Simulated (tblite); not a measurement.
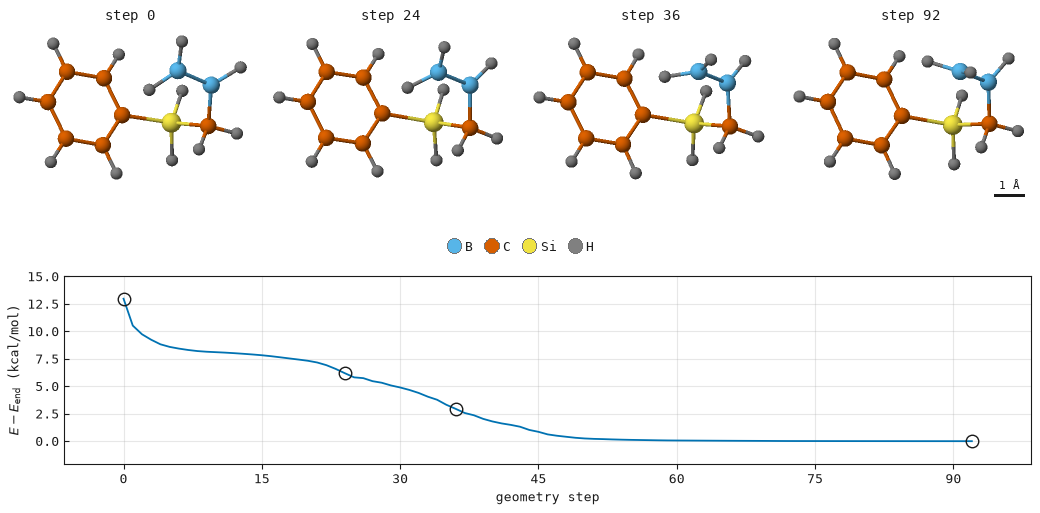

Frames of a relaxation of C7H12B2Si, marked on the history of the run. A ball-and-stick model, seen at a tilt.

Computed with GFN2-xTB geometry optimisation, gas phase (tblite). 

Question: Describe the path.

Answer: The energy falls by 13.0 kcal/mol in 92 geometry steps. The largest move after the best rigid fit is that of an H atom, 1.28 Å. Largest moves by element: H 1.28 Å, B 0.16 Å, C 0.10 Å, Si 0.09 Å. Some distances before and after: C–Si 1.837 → 1.887 Å, C–Si 1.882 → 1.916 Å, B–C 1.597 → 1.566 Å, C–H 1.120 → 1.090 Å. Bond angles that change, for instance: H–B–H 119.4° → 114.4°, B–C–H 109.6° → 113.6°, B–C–H 109.6° → 113.3°. Among other motions, torsion angles change about B–B by about 85°, B–C by about 20°. From step 0 to 24: an H atom moves most (0.65 Å), energy −6.78 kcal/mol. From step 24 to 36: an H atom moves most (0.54 Å), energy −3.24 kcal/mol. From step 36 to 92: an H atom moves most (0.54 Å), energy −2.95 kcal/mol.

```json
{"step": "0", "E − E(0), kcal/mol": "0.00"}
{"step": "1", "E − E(0), kcal/mol": "-2.45"}
{"step": "2", "E − E(0), kcal/mol": "-3.24"}
{"step": "3", "E − E(0), kcal/mol": "-3.74"}
{"step": "4", "E − E(0), kcal/mol": "-4.15"}
{"step": "5", "E − E(0), kcal/mol": "-4.39"}
{"step": "6", "E − E(0), kcal/mol": "-4.54"}
{"step": "7", "E − E(0), kcal/mol": "-4.67"}
{"step": "8", "E − E(0), kcal/mol": "-4.77"}
{"step": "9", "E − E(0), kcal/mol": "-4.83"}
{"step": "10", "E − E(0), kcal/mol": "-4.87"}
{"step": "14", "E − E(0), kcal/mol": "-5.08"}
{"step": "19", "E − E(0), kcal/mol": "-5.54"}
{"step": "23", "E − E(0), kcal/mol": "-6.39"}
{"step": "27", "E − E(0), kcal/mol": "-7.51"}
{"step": "32", "E − E(0), kcal/mol": "-8.58"}
{"step": "36", "E − E(0), kcal/mol": "-10.02"}
{"step": "40", "E − E(0), kcal/mol": "-11.18"}
{"step": "45", "E − E(0), kcal/mol": "-12.12"}
{"step": "49", "E − E(0), kcal/mol": "-12.66"}
{"step": "53", "E − E(0), kcal/mol": "-12.81"}
{"step": "57", "E − E(0), kcal/mol": "-12.88"}
{"step": "62", "E − E(0), kcal/mol": "-12.92"}
{"step": "66", "E − E(0), kcal/mol": "-12.94"}
{"step": "70", "E − E(0), kcal/mol": "-12.95"}
{"step": "75", "E − E(0), kcal/mol": "-12.96"}
{"step": "79", "E − E(0), kcal/mol": "-12.97"}
{"step": "83", "E − E(0), kcal/mol": "-12.97"}
{"step": "88", "E − E(0), kcal/mol": "-12.97"}
{"step": "92", "E − E(0), kcal/mol": "-12.98"}
```

Run time: the GFN2-xTB geometry optimisation behind this (22 atoms in its input) needed 1.6 s (wall time) on one thread of Arm Neoverse N1, with a peak memory of 0.18 GiB. The host was shared with other jobs, which can slow a run.
